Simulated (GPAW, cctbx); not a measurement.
# Spherical atoms fitted to a bonded crystal: TiNi

TiNi (space group Pm3̄m, No. 221), a = 3.012 Å. X-ray intensities were simulated from a PBE density from GPAW (a 450 eV cutoff and 8 × 8 × 8 k-points), with known thermal motion and noise (60,000 counts for the strongest reflection, and 1.5 % on top), and then refined in cctbx with spherical atoms, as is usual. The goodness of fit tells how far the misfit exceeds the noise, for three ranges of the data; d is the spacing of the reflecting planes.

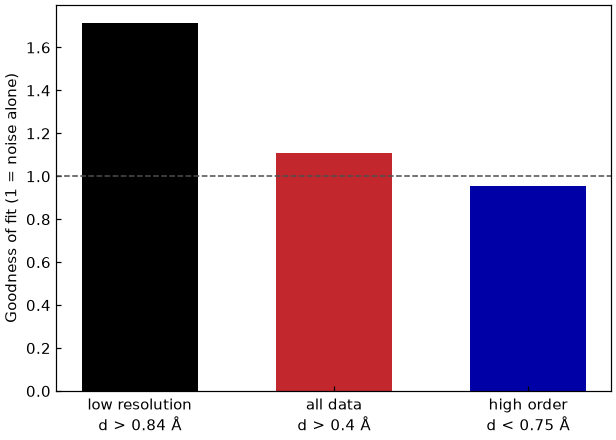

With the low-resolution data alone the goodness of fit is 1.7, with the high-order data 1.0. The shared and shifted outer electrons show at low angles; at high angles the cores do nearly all of the scattering, and they stay spherical. In all three fits the displacement parameters stay within 5 % or three standard uncertainties of the true ones.

| data | unique reflections | goodness of fit | R1 (%) |
| --- | --- | --- | --- |
| low resolution | 12 | 1.71 | 0.30 |
| all data | 69 | 1.11 | 0.32 |
| high order | 54 | 0.95 | 0.36 |

What the underlying runs cost (TiNi), on shared hosts:

| program | run | level | atoms | k-mesh | cutoff | hardware | runs | wall time |
| --- | --- | --- | --- | --- | --- | --- | --- | --- |
| GPAW | SCF and density | PBE, spin-polarised | 2 | 8×8×8 | 450 eV | 4 MPI ranks of Intel Xeon Platinum 8375C at 2.90GHz (Ice Lake) | 1 | 9.8 s |
| cctbx | simulated reflections | – | – | – | – | 1 thread of Intel Xeon Platinum 8375C at 2.90GHz (Ice Lake) | 1 | 0.22 s |
| cctbx | refinement | – | – | – | – | 1 thread of Intel Xeon Platinum 8375C at 2.90GHz (Ice Lake) | 3 | 0.26 to 0.27 s each |

Each time is that of one step. Some steps read the files of earlier runs, which need not all be listed here.
